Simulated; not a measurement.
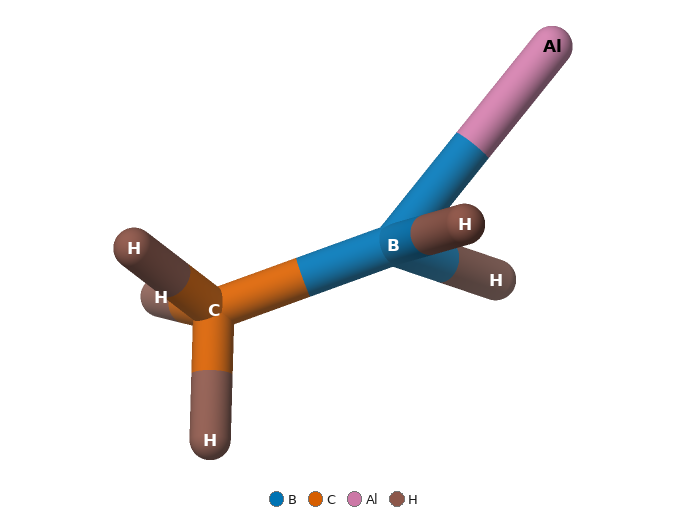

State: neutral, doublet. The computed structure is the end point of a PBE0-D4/def2-TZVP optimisation. No frequency run is at hand to confirm it as a minimum. Properties computed with UKS r2SCAN-D4/def2-TZVPP.

What does the calculation give?

The species is CH5AlB.
- ⟨S²⟩ of the determinant: 0.783
- dispersion correction: −3.0 kJ/mol

Timing: a run of the r2SCAN-D4/def2-TZVPP calculation behind this (8 atoms in its input) needed 13 s of wall time on 2 threads of Arm Neoverse N1. The host was shared, and the program was a development build.
